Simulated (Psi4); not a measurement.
# Energy and gradient calculation, with input and output: CF₃O₃S (charge −1)

The run: energy and gradient calculation of CF₃O₃S, charge −1, multiplicity 3, SMILES [O-]S(=O)(=O)C(F)(F)F. Method and program: M06-2X/def2-SVP, UKS (Psi4 1.11).

The run did not end well. The geometry is that of the parent species in another charge or spin state. The geometry comes from this level: PBE0-D4/def2-TZVPD.

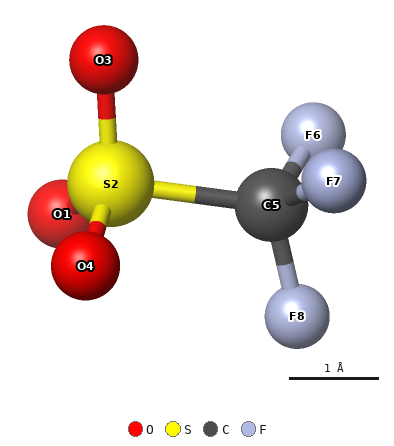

Fig. 1: The structure as given in the input (ball-and-stick view, seen at an oblique angle; atoms are numbered from 1 in the order of the input). Bond lengths as drawn: C–F 1.34 Å, C–S 1.85 Å and O–S 1.45 Å.

### Input file (job.py)
```python
import psi4

psi4.set_memory('2200 MB')
psi4.set_num_threads(1)
psi4.core.set_output_file('psi4.out', False)

geom = psi4.geometry("""
-1 3
O     -0.452120    -1.793850     0.534600
S      0.514500    -0.855220     0.007850
O      1.622110    -0.542800     0.884460
O      0.853150    -1.026290    -1.388190
C     -0.440870     0.732840    -0.006730
F     -0.854330     1.079580     1.221330
F      0.292430     1.753940    -0.474640
F     -1.534870     0.651830    -0.778680
symmetry c1
no_reorient
no_com
""")

options = {'basis': 'def2-SVP', 'reference': 'uks', 'puream': True, 'e_convergence': 1e-09, 'd_convergence': 1e-08, 'scf_type': 'pk', 'dft_radial_points': 99, 'dft_spherical_points': 590, 'maxiter': 100}
psi4.set_options(options)

e = psi4.gradient('M06-2X')
print('gradient / Eh bohr^-1')
print(e.np.round(6))
```

Command:
```bash
python job.py
```

### What the program printed
```
gradient() will perform analytic gradient computation.

   => Loading Basis Set <=

    Name: DEF2-SVP
    Role: ORBITAL
    Keyword: BASIS

         ---------------------------------------------------------
                                   SCF
                              UKS Reference
                        1 Threads,   2098 MiB Core
         ---------------------------------------------------------

  ==> Geometry <==

    Molecular point group: c1
    Full point group: C1

    Geometry (in Angstrom), charge = -1, multiplicity = 3:

       Center              X                  Y                   Z               Mass
    ------------   -----------------  -----------------  -----------------  -----------------
         O           -0.452120000000    -1.793850000000     0.534600000000    15.994914619570
         S            0.514500000000    -0.855220000000     0.007850000000    31.972071174400
         O            1.622110000000    -0.542800000000     0.884460000000    15.994914619570
         O            0.853150000000    -1.026290000000    -1.388190000000    15.994914619570
         C           -0.440870000000     0.732840000000    -0.006730000000    12.000000000000
         F           -0.854330000000     1.079580000000     1.221330000000    18.998403162730
         F            0.292430000000     1.753940000000    -0.474640000000    18.998403162730
         F           -1.534870000000     0.651830000000    -0.778680000000    18.998403162730

  Running in c1 symmetry.

  Rotational constants: A =      0.09158  B =      0.05275  C =      0.05275 [cm^-1]
  Rotational constants: A =   2745.45568  B =   1581.44159  C =   1581.43763 [MHz]
  Nuclear repulsion =  555.370021778111777

  Charge       = -1
  Multiplicity = 3
  Electrons    = 74
  Nalpha       = 38
  Nbeta        = 36

  ==> Algorithm <==

  SCF Algorithm Type is PK.
  DIIS enabled.
  MOM disabled.
  Fractional occupation disabled.
  Guess Type is SAD.
  Energy threshold   = 1.00e-09
  Density threshold  = 1.00e-08
  Integral threshold = 1.00e-12

  ==> Primary Basis <==

  Basis Set: DEF2-SVP
    Blend: DEF2-SVP
    Number of shells: 50
    Number of basis functions: 116
    Number of Cartesian functions: 124
    Spherical Harmonics?: true
    Max angular momentum: 2

  ==> DFT Potential <==

   => LibXC <=

    Version 7.1.2

   => Composite Functional: M06-2X <=

    Deriv               =              1
    GGA                 =           TRUE
    Meta                =           TRUE

    Exchange Hybrid     =           TRUE
    MP2 Hybrid          =          FALSE

   => Exchange Functionals <=

    1.0000   XC_HYB_MGGA_X_M06_2X

   => Exact (HF) Exchange <=

    0.5400               HF

   => Correlation Functionals <=

    1.0000   XC_MGGA_C_M06_2X

   => LibXC Density Thresholds  <==

    XC_MGGA_C_M06_2X:  1.00E-12
    XC_HYB_MGGA_X_M06_2X:  1.00E-15

   => Molecular Quadrature <=

    Radial Scheme          =       TREUTLER
    Pruning Scheme         =           NONE
    Nuclear Scheme         =       TREUTLER

    Blocking Scheme        =         OCTREE
    BS radius alpha        =              1
    Pruning alpha          =              1
    Radial Points          =             99
    Spherical Points       =            590
    Total Points           =         436922
    Total Blocks           =           3159
    Max Points             =            256
    Max Functions          =            111
    Weights Tolerance      =       1.00E-15

  ==> Integral Setup <==

  Using in-core PK algorithm.
   Calculation information:
      Number of atoms:                   8
      Number of AO shells:              50
      Number of primitives:            102
      Number of atomic orbitals:       124
      Number of basis functions:       116

      Integral cutoff                 1.00e-12
      Number of threads:                 1

  Performing in-core PK
  Using 46056582 doubles for integral storage.
  We computed 652026 shell quartets total.
  Whereas there are 813450 unique shell quartets.

  ==> DiskJK: Disk-Based J/K Matrices <==

    J tasked:                  Yes
    K tasked:                  Yes
    wK tasked:                  No
    Memory [MiB]:             1381
    Schwarz Cutoff:          1E-12

  Cached 7.2% of DFT collocation blocks in 0.181 [GiB].

  Minimum eigenvalue in the overlap matrix is 5.1161036116E-03.
  Reciprocal condition number of the overlap matrix is 1.1916167917E-03.
    Using symmetric orthogonalization.

  ==> Pre-Iterations <==

  SCF Guess: Superposition of Atomic Densities via on-the-fly atomic UHF (no occupation information).

   -------------------------
    Irrep   Nso     Nmo
   -------------------------
     A        116     116
   -------------------------
    Total     116     116
   -------------------------

  ==> Iterations <==

                        Total Energy        Delta E     RMS |[F,P]|

   @UKS iter SAD:  -960.80826329748356   -9.60808e+02   0.00000e+00
   @UKS iter   1:  -959.86135648900859    9.46907e-01   9.34303e-03 ADIIS/DIIS
   @UKS iter   2:  -958.09755986885739    1.76380e+00   2.00537e-02 ADIIS/DIIS
   @UKS iter   3:  -960.32454256342169   -2.22698e+00   2.52891e-03 ADIIS/DIIS
   @UKS iter   4:  -960.37523240855569   -5.06898e-02   1.12288e-03 ADIIS/DIIS
   @UKS iter   5:  -960.38477589676131   -9.54349e-03   6.59948e-04 ADIIS/DIIS
   @UKS iter   6:  -960.38852032234377   -3.74443e-03   5.12128e-04 ADIIS/DIIS
   @UKS iter   7:  -960.39337244088142   -4.85212e-03   3.31004e-04 ADIIS/DIIS
   @UKS iter   8:  -960.39728374649803   -3.91131e-03   2.10399e-04 ADIIS/DIIS
   @UKS iter   9:  -960.39979199992399   -2.50825e-03   1.24699e-04 ADIIS/DIIS
   @UKS iter  10:  -960.40139932369038   -1.60732e-03   5.27379e-05 DIIS
   @UKS iter  11:  -960.40162869439223   -2.29371e-04   2.66645e-05 DIIS
   @UKS iter  12:  -960.40165345823209   -2.47638e-05   1.95555e-05 DIIS
   @UKS iter  13:  -960.40165983059103   -6.37236e-06   6.81434e-06 DIIS
   @UKS iter  14:  -960.40166041977591   -5.89185e-07   4.16622e-06 DIIS
   @UKS iter  15:  -960.40166069056352   -2.70788e-07   1.60232e-06 DIIS
   @UKS iter  16:  -960.40166085261239   -1.62049e-07   1.27881e-06 DIIS
   @UKS iter  17:  -960.40166105772016   -2.05108e-07   1.12261e-06 DIIS
   @UKS iter  18:  -960.40166127927239   -2.21552e-07   1.10492e-06 DIIS
   @UKS iter  19:  -960.40166170410293   -4.24831e-07   1.04019e-06 DIIS
```

### What the run reported

| quantity | value |
| --- | --- |
| outcome | stopped at the time limit |
| hardware | 1 thread of AMD EPYC (Zen 3), 32 GiB of memory available, shared host |
| wall time | 5.8 min |
| peak memory | 0.76 GiB |

### What went wrong

The run was cut off by its time limit, so the output is incomplete.
